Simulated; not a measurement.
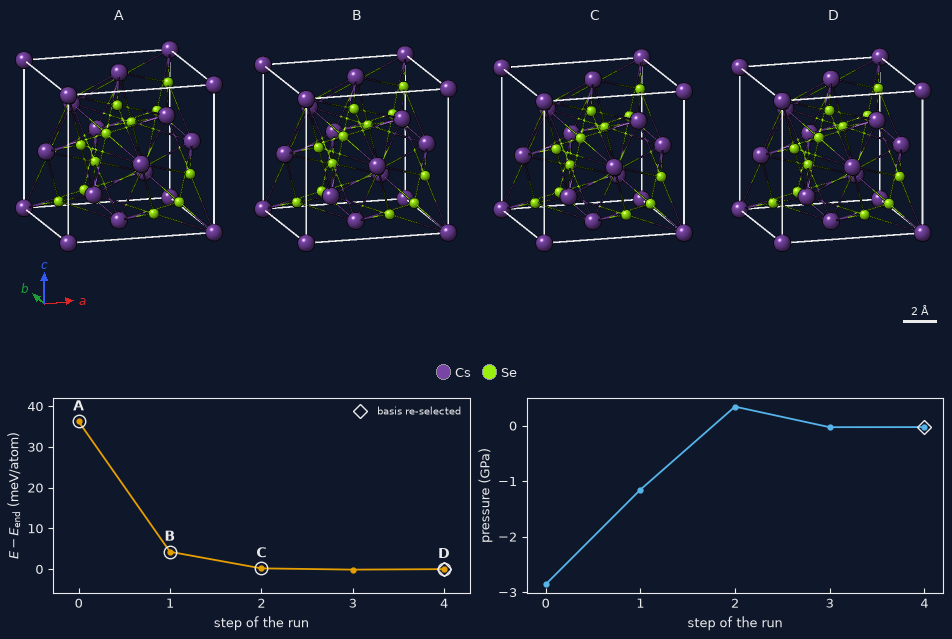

Frames of a relaxation of crystalline CsSe2 (built on the cubic Laves (C15)_227 type), marked on the history of the run. The picture is a ball-and-stick view of the conventional cell (4 times the calculation's cell), seen slightly off an axis. Lengths and directions refer to the drawn axes.

Case: cubic Laves (C15) type (Fd-3m, No. 227).

Theory: DFT PBE, scalar-relativistic, plane waves, PAW.

The input:
```yaml
crystal:
  lattice:
    - [0.0, 4.6192062232, 4.6192062232]
    - [4.6192062232, 0.0, 4.6192062232]
    - [4.6192062232, 4.6192062232, 0.0]
  atoms:
    - { symbol: Cs, position: [0.0, 0.0, 0.0] }
    - { symbol: Cs, position: [0.25, 0.25, 0.25] }
    - { symbol: Se, position: [0.625, 0.625, 0.625] }
    - { symbol: Se, position: [0.125, 0.625, 0.625] }
    - { symbol: Se, position: [0.625, 0.625, 0.125] }
    - { symbol: Se, position: [0.625, 0.125, 0.625] }
basis:
  ecutwfc: 420
kpoints:
  mp_grid: { grid: [8, 8, 8] }
hamiltonian:
  xc: pbe
scf:
  occupations: { method: gaussian, width: 0.1 }
output:
  forces: true
  stress: true
  eigenvalues: true
relax:
  adjacent_minimum: "off"
  f_tol: 0.01
  max_steps: 80
  cell: { stress_tol: 0.05 }
```

Command:
```bash
dft run input.yaml --threads 1 --pin off --max-ram 2560MiB --backend cpu --events-out ev --progress --plain --runs-dir out
```

**What happens along the run?**

After 3 accepted moves (4 points after the start) the energy has fallen by 36.3 meV per atom. All forces vanish by symmetry, so only the cell relaxes. Pressure: −2.86 GPa at the start and −0.02 GPa at the end. The SCF was repeated once at an unchanged geometry on a basis and grid sized afresh for the cell, which shifted the energy by 0.1 meV per atom at most. The atoms keep their places relative to the cell (all moves are under 0.005 Å). The drawn cell changes as follows: a = b = c 9.238 → 8.887 Å (−3.8 %); the volume changes by −11.0 %. Among the contacts that change: Cs1–Se3 3.830 → 3.684 Å. The space group stays Fd-3m (No. 227). Energy changes below include the shifts from bases selected anew. From step 0 to 1: volume −7.5 %, energy −32.0 meV per atom. From step 1 to 2: volume −4.8 %, energy −4.1 meV per atom. From step 2 to 4: volume +1.1 %, energy −0.2 meV per atom.

| step | E − E(0), meV/atom | pressure, GPa | volume, Å³/atom | note |
| --- | --- | --- | --- | --- |
| 0 | 0.00 | -2.86 | 32.853 |  |
| 1 | -32.01 | -1.15 | 30.390 |  |
| 2 | -36.08 | 0.34 | 28.924 |  |
| 3 | -36.39 | -0.03 | 29.248 |  |
| 4 | -36.27 | -0.02 | 29.248 | same geometry, new basis |

The PBE cell relaxation behind this (6 atoms in its input) took 87 s (wall time) on one thread of Intel Xeon Platinum 8375C (Ice Lake), with a peak memory of 0.63 GiB. The host was shared, so the time is rough. The program was a development build.
